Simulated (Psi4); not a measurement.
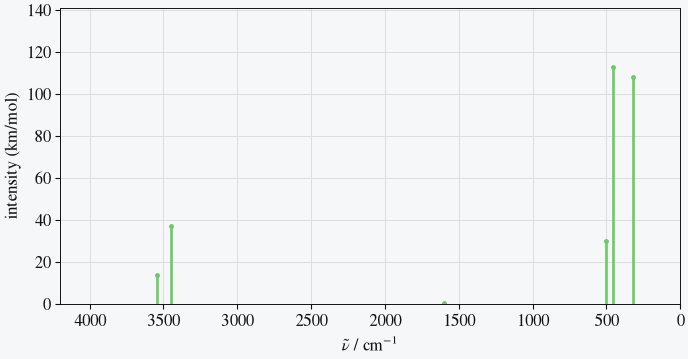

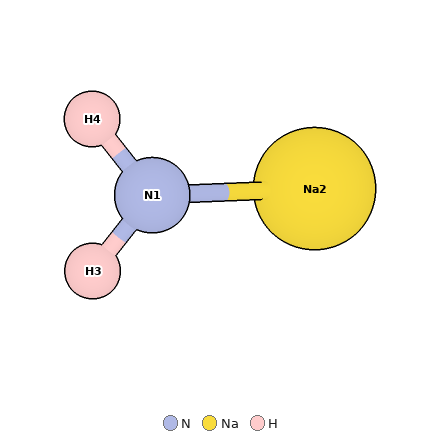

Infrared spectrum of NaNH₂, SMILES [NH2][Na], singlet. Unscaled harmonic wavenumbers and double-harmonic intensities, PBE0/6-31G(d), Psi4, at a geometry relaxed at this level, isolated molecule.

Q: Which is the highest mode?

A: 3544.2 cm⁻¹ (13.8 km/mol).

Q: List the modes.

A:
| cm⁻¹ | km/mol |
| --- | --- |
| 320.6 | 107.9 |
| 456.9 | 112.8 |
| 503.6 | 29.7 |
| 1601.3 | 0.5 |
| 3450.9 | 36.9 |
| 3544.2 | 13.8 |

Note: double-zeta basis.

Run time: the Psi4 run behind this (4 atoms in its input) took 64 s of wall time on one thread of Intel Xeon Platinum 8259CL (Skylake/Cascade Lake). Launch command: `psi4 h2nna.in h2nna.out -n 1`. The host was shared with other jobs.
